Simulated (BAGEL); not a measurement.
# C2H8BN (SMILES BN(C)C): HF/cc-pVDZ (density fitting with cc-pvqz-jkfit)

What is the vertical ionisation energy of C2H8BN at HF/cc-pVDZ (density fitting with cc-pvqz-jkfit)? 

The calculation is run with BAGEL 1.2.2.

## 1. The molecule

C2H8BN has 12 atoms, charge 0, and is taken as a singlet. As SMILES, `BN(C)C`. The coordinates come from a PBE0-D4/def2-TZVP relaxation.

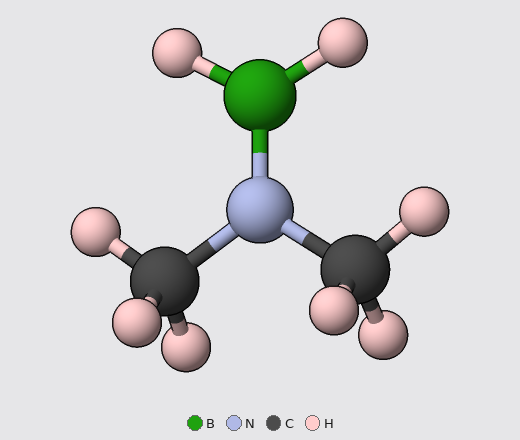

The structure, seen from a chosen angle (boron green, nitrogen light blue, carbon dark grey, hydrogen pink).

## 2. A single-point energy at HF/cc-pVDZ (density fitting with cc-pvqz-jkfit)

Contents of input.json:

```json
{ "bagel" : [

{
  "title" : "molecule",
  "basis" : "cc-pvdz.json",
  "df_basis" : "cc-pvqz-jkfit",
  "angstrom" : true,
  "geometry" : [
    { "atom" : "B", "xyz" : [   -0.114400,    1.570600,    0.019700 ] },
    { "atom" : "N", "xyz" : [   -0.008500,    0.190000,    0.004900 ] },
    { "atom" : "C", "xyz" : [   -0.578000,   -0.663300,    1.022900 ] },
    { "atom" : "C", "xyz" : [    0.682700,   -0.544600,   -1.030100 ] },
    { "atom" : "H", "xyz" : [    0.389000,    2.200100,   -0.866100 ] },
    { "atom" : "H", "xyz" : [   -0.706400,    2.097000,    0.918000 ] },
    { "atom" : "H", "xyz" : [   -1.301000,   -1.362400,    0.586800 ] },
    { "atom" : "H", "xyz" : [   -1.083500,   -0.057600,    1.772800 ] },
    { "atom" : "H", "xyz" : [    0.201000,   -1.257500,    1.514800 ] },
    { "atom" : "H", "xyz" : [    0.002400,   -1.239300,   -1.536500 ] },
    { "atom" : "H", "xyz" : [    1.089600,    0.147000,   -1.765500 ] },
    { "atom" : "H", "xyz" : [    1.504000,   -1.135200,   -0.607700 ] }
  ]
},
{
  "title" : "hf"
},
{
  "title" : "print",
  "file" : "orbitals.molden",
  "orbitals" : true
}

]}
```

The basis set cc-pVDZ is read from a file made from the Basis Set Exchange's data (not shown).

The run is started by

```
$ BAGEL_NUM_THREADS=1 BAGEL input.json > input.out
```

Output:

```text
* using 1 threads per process

  ===============================================================
  ===============================================================

  *** Geometry ***

  { "atom" : "B", "xyz" : [     -0.216185,      2.968004,      0.037228 ] },
  { "atom" : "N", "xyz" : [     -0.016063,      0.359048,      0.009260 ] },
  { "atom" : "C", "xyz" : [     -1.092262,     -1.253455,      1.933001 ] },
  { "atom" : "C", "xyz" : [      1.290116,     -1.029145,     -1.946607 ] },
  { "atom" : "H", "xyz" : [      0.735103,      4.157586,     -1.636692 ] },
  { "atom" : "H", "xyz" : [     -1.334903,      3.962756,      1.734769 ] },
  { "atom" : "H", "xyz" : [     -2.458534,     -2.574563,      1.108891 ] },
  { "atom" : "H", "xyz" : [     -2.047518,     -0.108848,      3.350106 ] },
  { "atom" : "H", "xyz" : [      0.379835,     -2.376331,      2.862557 ] },
  { "atom" : "H", "xyz" : [      0.004535,     -2.341938,     -2.903564 ] },
  { "atom" : "H", "xyz" : [      2.059046,      0.277790,     -3.336311 ] },
  { "atom" : "H", "xyz" : [      2.842148,     -2.145217,     -1.148387 ] },

  Number of auxiliary basis functions:      832

  Since a DF basis is specified, we compute 2- and 3-index integrals:
    o Being stored without compression. Storage requirement is 0.061 GB

  Number of basis functions:       96
  Number of electrons      :       32

    * METHOD: MOLECULE                             1.16

  *** RHF ***

  === Nuclear Repulsion ===
   121.9334609583

      * DIIS with orbital gradients will be used.

  === RHF iteration (cc-pvdz.json) ===
      0       -159.38305372          0.01451735           0.17
      1       -159.51750157          0.00825654           0.16
      2       -159.55274305          0.00181736           0.15
      3       -159.55537480          0.00036605           0.14
      4       -159.55546818          0.00006049           0.19
      5       -159.55547124          0.00001855           0.14
      6       -159.55547150          0.00000634           0.14
      7       -159.55547155          0.00000136           0.14
      8       -159.55547155          0.00000044           0.14
      9       -159.55547155          0.00000012           0.14
     10       -159.55547155          0.00000004           0.14
     11       -159.55547155          0.00000001           0.16
    * SCF iteration converged.

    * Permanent dipole moment:
           (   -0.053945,     0.703592,     0.007553) a.u.

    * METHOD: HF                                   2.24

    * METHOD: PRINT                                0.03

  ===============================================================
```

Wall time 3.9 s (1 thread of Intel Xeon Platinum 8259CL at 2.50GHz (Skylake/Cascade Lake), shared host); peak memory 0.19 GiB.

## 3. The doublet cation

Contents of input.json:

```json
{ "bagel": [

{
  "title": "molecule",
  "basis": "cc-pvdz.json",
  "df_basis": "cc-pvqz-jkfit",
  "angstrom": "true",
  "geometry": [
    { "atom": "B", "xyz": [      -0.114400,       1.570600,       0.019700 ] },
    { "atom": "N", "xyz": [      -0.008500,       0.190000,       0.004900 ] },
    { "atom": "C", "xyz": [      -0.578000,      -0.663300,       1.022900 ] },
    { "atom": "C", "xyz": [       0.682700,      -0.544600,      -1.030100 ] },
    { "atom": "H", "xyz": [       0.389000,       2.200100,      -0.866100 ] },
    { "atom": "H", "xyz": [      -0.706400,       2.097000,       0.918000 ] },
    { "atom": "H", "xyz": [      -1.301000,      -1.362400,       0.586800 ] },
    { "atom": "H", "xyz": [      -1.083500,      -0.057600,       1.772800 ] },
    { "atom": "H", "xyz": [       0.201000,      -1.257500,       1.514800 ] },
    { "atom": "H", "xyz": [       0.002400,      -1.239300,      -1.536500 ] },
    { "atom": "H", "xyz": [       1.089600,       0.147000,      -1.765500 ] },
    { "atom": "H", "xyz": [       1.504000,      -1.135200,      -0.607700 ] }
  ]
},

{
  "title": "uhf",
  "charge": 1,
  "nopen": 1
},

{
  "title": "print",
  "file": "orbitals.molden",
  "orbitals": "true"
}

]}
```

The basis set cc-pVDZ is read from a file made from the Basis Set Exchange's data (not shown).

The run is started by

```
$ BAGEL_NUM_THREADS=1 BAGEL input.json > input.out
```

Output:

```text
* using 1 threads per process

  ===============================================================
  ===============================================================

  *** Geometry ***

  { "atom" : "B", "xyz" : [     -0.216185,      2.968004,      0.037228 ] },
  { "atom" : "N", "xyz" : [     -0.016063,      0.359048,      0.009260 ] },
  { "atom" : "C", "xyz" : [     -1.092262,     -1.253455,      1.933001 ] },
  { "atom" : "C", "xyz" : [      1.290116,     -1.029145,     -1.946607 ] },
  { "atom" : "H", "xyz" : [      0.735103,      4.157586,     -1.636692 ] },
  { "atom" : "H", "xyz" : [     -1.334903,      3.962756,      1.734769 ] },
  { "atom" : "H", "xyz" : [     -2.458534,     -2.574563,      1.108891 ] },
  { "atom" : "H", "xyz" : [     -2.047518,     -0.108848,      3.350106 ] },
  { "atom" : "H", "xyz" : [      0.379835,     -2.376331,      2.862557 ] },
  { "atom" : "H", "xyz" : [      0.004535,     -2.341938,     -2.903564 ] },
  { "atom" : "H", "xyz" : [      2.059046,      0.277790,     -3.336311 ] },
  { "atom" : "H", "xyz" : [      2.842148,     -2.145217,     -1.148387 ] },

  Number of auxiliary basis functions:      832

  Since a DF basis is specified, we compute 2- and 3-index integrals:
    o Being stored without compression. Storage requirement is 0.061 GB

  Number of basis functions:       96
  Number of electrons      :       32

    * METHOD: MOLECULE                             1.16

  *** Open-shell HF ***

  === Nuclear Repulsion ===
   121.9334609583

      * DIIS with orbital gradients will be used.

  === UHF iteration (cc-pvdz.json) ===
      0       -159.10320891          0.02042907           0.29
      1       -159.22639099          0.00822513           0.29
      2       -159.24415603          0.00363221           0.30
      3       -159.24888772          0.00200324           0.29
      4       -159.25128835          0.00065073           0.29
      5       -159.25164889          0.00018715           0.30
      6       -159.25168659          0.00002802           0.35
      7       -159.25169105          0.00001081           0.36
      8       -159.25169265          0.00000509           0.37
      9       -159.25169332          0.00000162           0.30
     10       -159.25169341          0.00000044           0.31
     11       -159.25169342          0.00000013           0.30
     12       -159.25169342          0.00000008           0.32
     13       -159.25169342          0.00000006           0.31
     14       -159.25169342          0.00000004           0.30
     15       -159.25169342          0.00000001           0.31
     16       -159.25169342          0.00000000           0.32
    * SCF iteration converged.

    * S^2 (UHF) is 0.7623

    * Permanent dipole moment:
           (   -0.028276,     0.369651,     0.004022) a.u.

    * METHOD: UHF                                  5.69

    * METHOD: PRINT                                0.02

  ===============================================================
```

Run time: 7.2 s. Hardware: 1 thread of Intel Xeon Platinum 8259CL at 2.50GHz (Skylake/Cascade Lake), shared host; peak memory 0.19 GiB.

## 4. Outcome

At HF/cc-pVDZ (density fitting with cc-pvqz-jkfit):

| quantity | value |
| --- | --- |
| singlet C2H8BN: total energy | -159.55547 Eh |
| singlet C2H8BN: dipole moment | 1.79 D |
| singlet C2H8BN: HOMO energy | -10.33 eV |
| singlet C2H8BN: LUMO energy | 4.00 eV |
| singlet C2H8BN: HOMO–LUMO gap | 14.33 eV |
| doublet cation: total energy | -159.25169 Eh |
| doublet cation: ⟨S²⟩ | 0.762 |
| vertical ionisation energy (to the doublet cation) | 8.266 eV |

What this shows: The vertical ionisation energy comes to 8.27 eV (798 kJ/mol). The negative HOMO energy of the first species, 10.33 eV, lies 2.07 eV above that difference.
